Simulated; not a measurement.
# BiCl3 (model cell, started as ReO3 type): following an unstable mode, part 2 of 3

Wanted: the energy along a soft mode of BiCl3 (model cell, started as ReO3 type) and the structure at the end.

DFT PBE, scalar-relativistic, plane waves, PAW.

So far, highest frequency on the path or at a solved wavevector (cm⁻¹): step 2 (phonons on a q mesh) 296. Also lowest frequency on the path (cm⁻¹): step 2 -96.9.

The structure was built from a prototype and need not be the compound's stable phase.

## 6. Relaxing from the distorted cell

Starting from the lowest point found, all atoms and the cell are let go, so that strain and other modes of the same symmetry can join in.

Input file input.yaml:

```yaml
crystal:
  lattice:
    - [5.4453001121, 0.0, 0.0]
    - [0.0, 5.4453001121, 0.0]
    - [0.0, 0.0, 10.8906002242]
  atoms:
    - { symbol: Bi, position: [0.0035058694, 0.0035058694, 0.0] }
    - { symbol: Bi, position: [-0.0035058694, -0.0035058694, 0.5] }
    - { symbol: Cl, position: [0.4856834513, -0.0032982754, 0.0] }
    - { symbol: Cl, position: [0.5143165487, 0.0032982754, 0.5] }
    - { symbol: Cl, position: [-0.0032982754, 0.4856834513, 0.0] }
    - { symbol: Cl, position: [0.0032982754, 0.5143165487, 0.5] }
    - { symbol: Cl, position: [0.0, 0.0, 0.25] }
    - { symbol: Cl, position: [0.0, 0.0, 0.75] }
kpoints:
  mp_grid: { grid: [6, 6, 4] }
hamiltonian:
  xc: pbe
scf:
  occupations: { method: fixed }
output:
  forces: true
  stress: true
  eigenvalues: true
relax:
  adjacent_minimum: "off"
  f_tol: 0.002
  max_steps: 120
  cell: { stress_tol: 0.03 }
```

The run is started by

```console
$ dft run input.yaml --threads 4 --pin off --max-ram 7168MiB --backend cpu --events-out ev --progress --plain --runs-dir out
```

Numbers of over 12 decimals in the logs are rounded to 6 here.

The program printed:

```text
[...]
Crystal: 8 atoms, lattice volume = 322.920 Å³
Basis set: ecut = 420 eV, 6297 PW (Γ), exchange–correlation on 80×80×150 points (8 copies of the dense FFT grid, shifted against one another)
Bands: 44, of which v1, the nominal top of the filled ones, is band 36 counted from 1 (35 counted from 0)
Symmetry: 8 space group operations
[...]
k-points: 39 of 144
[...]
SCF iter   1: F=—  HF=-31277.433260 eV  |F-HF|=—  |Δ(HF+E_count)|=         —  Δρ=1.38e-3  dr2=1.37e-2  ethr=1.77e-3  ⟨swp⟩=5.1  Hψ=6394  notcnv=0  defer=202
[...]
SCF iter   6: F=-31277.438319 eV  HF=-31277.438319 eV  |F-HF|=9.67e-9  |Δ(HF+E_count)|=   1.53e-7  Δρ=3.34e-6  dr2=4.30e-8  ethr=1.39e-10  ⟨swp⟩=16.7  Hψ=11323  notcnv=0
SCF 1 converged in 6 iterations: F = -31277.438319 eV  dr2 = 4.30e-8
[...]
relax step   1: F+E_penalty+E_count = -31277.43831925 eV  Δ(F+E_penalty+E_count) = +0.000e0 eV  max|allowed force component| = 5.057e-2 eV/Å  Δτ_max = 0.0000 Å  P = +0.123 GPa  Ω = 322.920 Å³  (6 SCF iters, dr2 threshold 1.00e-7 eV, accepted)
Crystal: 8 atoms, lattice volume = 324.634 Å³
Basis set: ecut = 420 eV, 6353 PW (Γ), exchange–correlation on 80×80×150 points (8 copies of the dense FFT grid, shifted against one another)
[...]
iter 1 solved again at ethr=1.03e-5 eV; its pass at ethr=3.10e-3 eV (dr2=7.39e-3 eV) is discarded
[...]
SCF iter   6: F=-31277.443457 eV  HF=-31277.443457 eV  |F-HF|=3.06e-9  |Δ(HF+E_count)|=   2.90e-7  Δρ=1.95e-6  dr2=1.98e-8  ethr=2.22e-10  ⟨swp⟩=14.3  Hψ=9793  notcnv=0
SCF 2 converged in 6 iterations: F = -31277.443457 eV  dr2 = 1.98e-8
[...]
relax step   2: F+E_penalty+E_count = -31277.44345697 eV  Δ(F+E_penalty+E_count) = -5.138e-3 eV  max|allowed force component| = 6.493e-2 eV/Å  Δτ_max = 0.0332 Å  P = -0.036 GPa  Ω = 324.634 Å³  energy of the carried Pulay correction = -1.157e-4 eV  (6 SCF iters, dr2 threshold 1.60e-7 eV, accepted)
Crystal: 8 atoms, lattice volume = 325.055 Å³
Basis set: ecut = 420 eV, 6361 PW (Γ), exchange–correlation on 80×80×150 points (8 copies of the dense FFT grid, shifted against one another)
[...]
SCF iter   6: F=-31277.447229 eV  HF=-31277.447229 eV  |F-HF|=4.73e-10  |Δ(HF+E_count)|=   2.64e-7  Δρ=2.29e-6  dr2=2.62e-8  ethr=3.66e-10  ⟨swp⟩=14.5  Hψ=9840  notcnv=0
SCF 3 converged in 6 iterations: F = -31277.447229 eV  dr2 = 2.62e-8
relax step   3: F+E_penalty+E_count = -31277.44722862 eV  Δ(F+E_penalty+E_count) = -3.772e-3 eV  max|allowed force component| = 6.620e-2 eV/Å  Δτ_max = 0.0312 Å  P = -0.039 GPa  Ω = 325.055 Å³  energy of the carried Pulay correction = -1.441e-4 eV  (6 SCF iters, dr2 threshold 2.63e-7 eV, accepted)
[... from here on, the SCF cycles and remarks between the steps are left out ...]
relax step   4: F+E_penalty+E_count = -31277.45467342 eV  Δ(F+E_penalty+E_count) = -7.445e-3 eV  max|allowed force component| = 7.518e-2 eV/Å  Δτ_max = 0.0563 Å  P = -0.012 GPa  Ω = 326.988 Å³  energy of the carried Pulay correction = -2.737e-4 eV  (6 SCF iters, dr2 threshold 2.74e-7 eV, accepted)
relax step   5: F+E_penalty+E_count = -31277.46249863 eV  Δ(F+E_penalty+E_count) = -7.825e-3 eV  max|allowed force component| = 8.417e-2 eV/Å  Δτ_max = 0.0308 Å  P = -0.142 GPa  Ω = 332.176 Å³  energy of the carried Pulay correction = -6.179e-4 eV  (5 SCF iters, dr2 threshold 3.53e-7 eV, accepted)
relax step   6: F+E_penalty+E_count = -31277.46922109 eV  Δ(F+E_penalty+E_count) = -6.722e-3 eV  max|allowed force component| = 3.532e-3 eV/Å  Δτ_max = 0.0430 Å  P = +0.010 GPa  Ω = 336.049 Å³  energy of the carried Pulay correction = -8.714e-4 eV  (6 SCF iters, dr2 threshold 4.43e-7 eV, accepted)
relax step   7: F+E_penalty+E_count = -31277.46938478 eV  Δ(F+E_penalty+E_count) = -1.637e-4 eV  max|allowed force component| = 4.893e-3 eV/Å  Δτ_max = 0.0138 Å  P = -0.027 GPa  Ω = 337.318 Å³  energy of the carried Pulay correction = -9.538e-4 eV  (7 SCF iters, dr2 threshold 7.80e-10 eV, accepted)
relax step   8: F+E_penalty+E_count = -31277.46952655 eV  Δ(F+E_penalty+E_count) = -1.418e-4 eV  max|allowed force component| = 7.081e-4 eV/Å  Δτ_max = 0.0060 Å  P = -0.000 GPa  Ω = 336.617 Å³  energy of the carried Pulay correction = -9.083e-4 eV  (5 SCF iters, dr2 threshold 5.50e-9 eV, accepted)
relax step   9: F+E_penalty+E_count = -31277.46952404 eV  Δ(F+E_penalty+E_count) = +2.516e-6 eV  max|allowed force component| = 2.159e-3 eV/Å  Δτ_max = 0.0037 Å  P = +0.005 GPa  Ω = 336.675 Å³  energy of the carried Pulay correction = -9.120e-4 eV  (7 SCF iters, accepted)
relax step  10: F+E_penalty+E_count = -31277.46952710 eV  Δ(F+E_penalty+E_count) = -3.067e-6 eV  max|allowed force component| = 4.608e-4 eV/Å  Δτ_max = 0.0014 Å  P = -0.002 GPa  Ω = 336.681 Å³  energy of the carried Pulay correction = -9.124e-4 eV  (6 SCF iters, dr2 threshold 2.91e-10 eV, accepted)
[...]
SCF iter   7: F=-31277.470506 eV  HF=-31277.470506 eV  |F-HF|=1.82e-11  |Δ(HF+E_count)|=  2.84e-10  Δρ=4.15e-8  dr2=1.20e-11  ethr=1.00e-12  ⟨swp⟩=17.7  Hψ=13829  notcnv=0
SCF 11 converged in 7 iterations: F = -31277.470506 eV  dr2 = 1.20e-11
relax step  11: F+E_penalty+E_count = -31277.47050576 eV  Δ(F+E_penalty+E_count) = -9.787e-4 eV  max|allowed force component| = 5.761e-4 eV/Å  Δτ_max = 0.0000 Å  P = -0.002 GPa  Ω = 336.681 Å³  stress off target by 4.41e-3 GPa  SCF on the basis re-selected at this cell (its energy is not comparable with the rows above)  (7 SCF iters)
basis re-selected at this cell: Δ(F+E_penalty+E_count) = -9.787e-4 eV, ΔP = +0.000 GPa vs the last step (what re-selecting the basis moved, of the pressure what is left beyond the Pulay correction that the steps carried, after the strain that the cell walked since its last selection, with what the two solves' SCF thresholds leave and, on support functions, any second-order correction that the steps lacked; it is no m [...]
SCF converged after 7 iterations
Free energy (F): -31277.470506 eV
[...]
Internal energy: -31277.470506 eV  (E = F + TS)
E sigma→0 (E₀):  -31277.470506 eV
Fermi energy:    0.108175 eV
[...]
--- Forces (eV/Å), atoms counted from 1 ---
  atom   1  Bi     0.00048368     0.00048368     0.00000000
  atom   2  Bi    -0.00048368    -0.00048368     0.00000000
  atom   3  Cl    -0.00057607     0.00013414     0.00000000
  atom   4  Cl     0.00057607    -0.00013414     0.00000000
  atom   5  Cl     0.00013414    -0.00057607     0.00000000
  atom   6  Cl    -0.00013414     0.00057607     0.00000000
  atom   7  Cl    -0.00000000    -0.00000000    -0.00000000
  atom   8  Cl    -0.00000000    -0.00000000    -0.00000000
  max |Σ_I F_I| component: 3.00e-29 eV/Å
--- Stress (GPa, compression-positive) ---
       -0.000827       0.000990       0.000000
        0.000990      -0.000827       0.000000
        0.000000       0.000000      -0.004412
  P = ⅓ Tr σ = -0.0020 GPa (-0.020 kbar)
--- Band table (eV; the first three rows and the last of 39) ---
  k-point 0: bands = [... 32 lower, -1.1912, -1.1526, -1.1331, -1.0054, 2.5728, 5.1569, 5.4626, 5.6046, ... 4 higher]
  k-point 1: bands = [... 32 lower, -1.1926, -1.1563, -1.1418, -1.1305, 3.1814, 5.1989, 5.5189, 5.5226, ... 4 higher]
  k-point 2: bands = [... 32 lower, -1.2011, -1.2011, -1.1561, -1.1561, 4.4262, 4.4262, 5.3600, 5.3600, ... 4 higher]
  k-point 38: bands = [... 32 lower, -0.8474, -0.8474, -0.5779, -0.5779, 2.1301, 2.1301, 2.3111, 2.3111, ... 4 higher]
--- Relaxed structure (10 steps of the walk, 10 accepted, 1 SCFs on fresh bases) ---
  F+E_penalty+E_count = -31277.47050576 eV   max|allowed force component| = 5.761e-4 eV/Å   (the final SCF, on the basis selected at the relaxed cell)
  cell:  # Å, volume = 336.6810 Å³
    - [5.563368, 0.141089, 0.0]
    - [0.141089, 5.563368, 0.0]
    - [0.0, 0.0, 10.884848]
  atoms:
    - { symbol: Bi, position: [0.019414, 0.019414, 0] }
    - { symbol: Bi, position: [-0.019414, -0.019414, 0.5] }
    - { symbol: Cl, position: [0.476457, -0.022685, 0] }
    - { symbol: Cl, position: [0.523543, 0.022685, 0.5] }
    - { symbol: Cl, position: [-0.022685, 0.476457, 0] }
    - { symbol: Cl, position: [0.022685, 0.523543, 0.5] }
    - { symbol: Cl, position: [0, 1.5057533580567995e-19, 0.25] }
    - { symbol: Cl, position: [0, 1.5057533580567995e-19, 0.750000] }
```

Wall time 78 s (4 threads of Arm Neoverse V2, shared host); peak memory 0.96 GiB; 5.1 min of CPU time.

Step by step:

| step | energy less that of the first step (eV) | largest force component (eV/Å) | pressure (GPa) | volume (Å³) |
| --- | --- | --- | --- | --- |
| 1 | 0.0000 | 0.0506 | 0.12 | 322.92 |
| 2 | -0.0051 | 0.0649 | -0.04 | 324.63 |
| 3 | -0.0089 | 0.0662 | -0.04 | 325.05 |
| 4 | -0.0164 | 0.0752 | -0.01 | 326.99 |
| 5 | -0.0242 | 0.0842 | -0.14 | 332.18 |
| 6 | -0.0309 | 0.0035 | 0.01 | 336.05 |
| 7 | -0.0311 | 0.0049 | -0.03 | 337.32 |
| 8 | -0.0312 | 0.0007 | 0.00 | 336.62 |
| 9 | -0.0312 | 0.0022 | 0.00 | 336.67 |
| 10 | -0.0312 | 0.0005 | 0.00 | 336.68 |
| 11* | -0.0322 | 0.0006 | 0.00 | 336.68 |

Relaxation steps marked * repeat the geometry before them on a plane-wave basis chosen anew for their cell, so energy and pressure can jump there.

The run keeps the 8 symmetry operations that it works with, so distortions that break them were not tested.

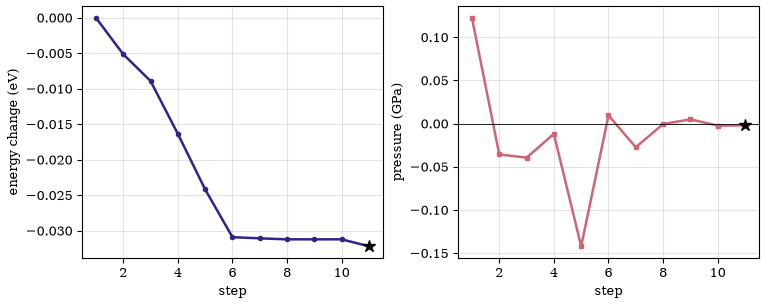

Energy and pressure along the relaxation. Stars mark steps on a basis chosen anew.

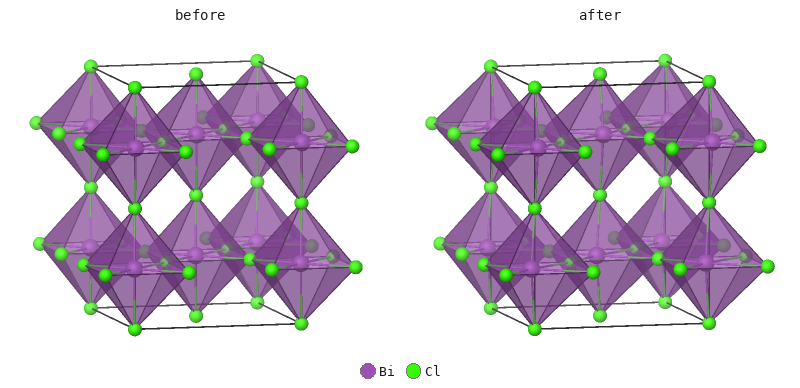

Before and after, at one scale.

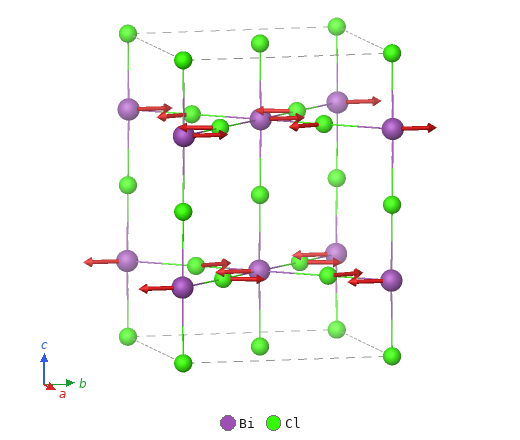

Displacements in the relaxation, exaggerated, measured against the changing cell; the longest in the cell stands for 0.13 Å. Some periodic images of atoms are drawn too.

```csv
"conventional cell, symmetrised",before,after,change
a (Å),7.701,7.668,-0.4 %
b (Å),7.701,8.067,+4.8 %
c (Å),10.891,10.885,-0.1 %
volume (Å³/atom),40.37,42.09,+4.3 %
```

The atoms that moved most (Å, as changes of fractional coordinates times the final cell):

| atom | dx | dy | dz | length |
| --- | --- | --- | --- | --- |
| Bi2 | -0.091 | -0.091 | 0.000 | 0.128 |
| Bi1 | 0.091 | 0.091 | 0.000 | 0.128 |
| Cl3 | -0.054 | -0.109 | 0.000 | 0.122 |
| Cl5 | -0.109 | -0.054 | 0.000 | 0.122 |
| Cl6 | 0.109 | 0.054 | 0.000 | 0.122 |
| Cl4 | 0.054 | 0.109 | 0.000 | 0.122 |

This step gave:

| Quantity | Value |
| --- | --- |
| pressure | -0.002022 GPa |
| gap on the k-mesh | 1.659 eV |
| volume per atom | 42.09 Å³ |

The distorted start has space group Cmcm; the relaxation ends in Cmcm.

## 7. The new phase in its own primitive cell

The relaxed structure is symmetrised, reduced to its primitive cell and relaxed tightly, as its phonons need.

Input file input.yaml:

```yaml
crystal:
  lattice:
    - [3.8341305154, -4.0336603332, 0.0]
    - [3.8341305154, 4.0336603332, 0.0]
    - [0.0, 0.0, 10.884848157]
  atoms:
    - { symbol: Bi, position: [0.9805858075, 0.0194141925, 0.75] }
    - { symbol: Bi, position: [0.0194141925, 0.9805858075, 0.25] }
    - { symbol: Cl, position: [0.0226847816, 0.4764572587, 0.75] }
    - { symbol: Cl, position: [0.9773152184, 0.5235427413, 0.25] }
    - { symbol: Cl, position: [0.5235427413, 0.9773152184, 0.75] }
    - { symbol: Cl, position: [0.4764572587, 0.0226847816, 0.25] }
    - { symbol: Cl, position: [0.0, 0.0, 0.0] }
    - { symbol: Cl, position: [0.0, 0.0, 0.5] }
kpoints:
  mp_grid: { grid: [4, 4, 4] }
hamiltonian:
  xc: pbe
scf:
  occupations: { method: fixed }
output:
  forces: true
  stress: true
  eigenvalues: true
relax:
  adjacent_minimum: "off"
  f_tol: 0.001
  max_steps: 60
  cell: { stress_tol: 0.01 }
```

The program printed:

```text
[...]
Crystal: 8 atoms, lattice volume = 336.681 Å³
Basis set: ecut = 420 eV, 6593 PW (Γ), exchange–correlation on 80×80×150 points (8 copies of the dense FFT grid, shifted against one another)
Bands: 44, of which v1, the nominal top of the filled ones, is band 36 counted from 1 (35 counted from 0)
Symmetry: 8 space group operations
[...]
k-points: 21 of 64
[...]
- { symbol: Bi, position: [0.022196, 0.977804, 0.25] }
    - { symbol: Cl, position: [0.026424, 0.472864, 0.75] }
    - { symbol: Cl, position: [0.973576, 0.527136, 0.25] }
    - { symbol: Cl, position: [0.527136, 0.973576, 0.75] }
    - { symbol: Cl, position: [0.472864, 0.026424, 0.25] }
    - { symbol: Cl, position: [1.0086603436222407e-19, -1.150048615113097e-19, 0] }
    - { symbol: Cl, position: [1.0086603436222407e-19, -1.150048615113097e-19, 0.5] }
[key lines of the parts left out:]
SCF converged after 7 iterations
Free energy (F): -31277.448024 eV
Fermi energy:    -0.062092 eV
P = ⅓ Tr σ = -0.0007 GPa (-0.007 kbar)
```

It took 62 s on 4 threads; peak memory 0.84 GiB.

Relaxation path:

```
step  energy less that of the first step (eV)  largest force component (eV/Å)  pressure (GPa)  volume (Å³)
   1                                   0.0000                          0.0470            0.04       336.68
   2                                  -0.0014                          0.0474            0.00       338.18
   3                                   0.0272                          0.4411            0.67       343.92
   4                                  -0.0030                          0.0204           -0.03       341.13
   5                                  -0.0035                          0.0025            0.01       341.72
   6                                  -0.0035                          0.0032            0.01       342.23
   7                                  -0.0035                          0.0010            0.00       342.38
  8*                                  -0.0039                          0.0010            0.00       342.38
   9                                  -0.0039                          0.0018            0.00       342.38
  10                                  -0.0039                          0.0048           -0.01       342.38
  11                                  -0.0039                          0.0014            0.00       342.38
  12                                  -0.0039                          0.0041            0.01       342.38
  13                                  -0.0039                          0.0017            0.00       342.38
  14                                  -0.0039                          0.0005            0.00       342.38
 15*                                  -0.0039                          0.0005            0.00       342.38
```

Relaxation steps marked * repeat the geometry before them on a plane-wave basis chosen anew for their cell, so energy and pressure can jump there. Relaxation steps 3, 10, 12, 13 were tried and not accepted.

Forces are held to the 8 operations that the run works with; a distortion that breaks them can't arise in this run.

| conventional cell, symmetrised | before | after | change |
| --- | --- | --- | --- |
| a (Å) | 7.668 | 7.660 | -0.1 % |
| b (Å) | 8.067 | 8.212 | +1.8 % |
| c (Å) | 10.885 | 10.886 | +0.0 % |
| volume (Å³/atom) | 42.09 | 42.80 | +1.7 % |

The atoms that moved most (Å, as changes of fractional coordinates times the final cell):

```
atom      dx      dy     dz  length
 Cl4  -0.001   0.030  0.000   0.030
 Cl5  -0.001  -0.030  0.000   0.030
 Cl3   0.001  -0.030  0.000   0.030
 Cl6   0.001   0.030  0.000   0.030
 Bi1   0.000   0.023  0.000   0.023
 Bi2   0.000  -0.023  0.000   0.023
```

This step gave:

```yaml
pressure: -7.32e-4 GPa
gap_on_the_k_mesh: 1.769 eV
volume_per_atom: 42.80 Å³
direct_gap_on_mesh: 1.769 eV
```

The largest force component left is 0.46 meV/Å and the pressure is -0.001 GPa, within the tolerances set. The cell now holds 42.80 Å³/atom.

(Part 2 of 3 ends here.)

[Logs are printed without paths, hosts, clocks, repeated set-up lines and the standing remarks that a program may print on its own settings, such as how far it seeks lower states.]

[Hosts, paths, dates, database ids (printed as entryN), source tags and the programs' standing remarks are cut or masked in the printed files.]
